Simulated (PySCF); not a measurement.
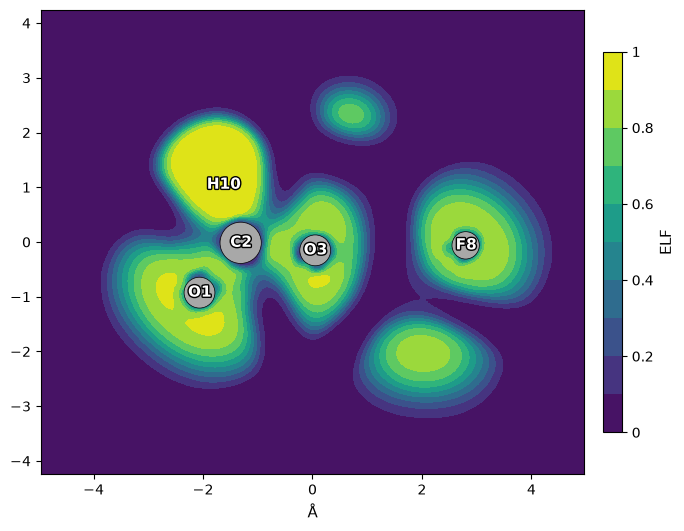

C$_{4}$H$_{4}$F$_{2}$O$_{3}$. Electron localisation function on the plane of atoms O3, C2 and H10. Grey discs cover the atomic cores.

Geometry: GFN2-xTB.

These are results of PBE0/pcSseg-1, SCF density, gas phase, non-relativistic in PySCF, not measurements.

Input

```
{"job": {"kind": "nmr", "xc": "PBE0", "basis": "pcSseg-1", "pop": false}, "charge": 0, "multiplicity": 1}
O      3.019374     0.449185     0.157650
C      2.132306    -0.284527     0.426309
O      0.872309     0.135005     0.759479
C     -0.105074     0.149667    -0.257529
C     -0.679525    -1.233313    -0.554360
O     -1.428402    -1.452007    -1.457458
C     -1.271545     1.048409     0.209204
F     -1.765512     0.613966     1.382877
F     -0.856660     2.311892     0.397340
H      2.241274    -1.385047     0.487495
H      0.287421     0.601110    -1.182309
H     -0.360927    -2.006253     0.165708
H     -2.085039     1.051913    -0.534405
```

Launched as:

```sh
OMP_NUM_THREADS=1 python ens_run.py task.json out
```

**What do the fields say about this system?**

- Atoms in the plane: O, C, F and H.
- C–O (1.18 Å): the ELF peaks at about 0.85 between the atoms; a multiple bond.
- C–H (1.11 Å): the ELF climbs to about 1 towards the hydrogen, as it does in any bond to H: a covalent bond by its length.
- C–O (1.37 Å): the ELF peaks at about 0.90 between the atoms: a polar covalent bond.
- The ELF also peaks beside F9, O1, O3 and F8, away from the bonds: lone-pair regions.

Timing: the PBE0/pcSseg-1 NMR shielding run behind this (13 atoms in its input) needed 83 s on one thread of Intel Xeon at 2.5 GHz, with a peak memory of 0.8 GiB. The host was shared, so the time is rough.
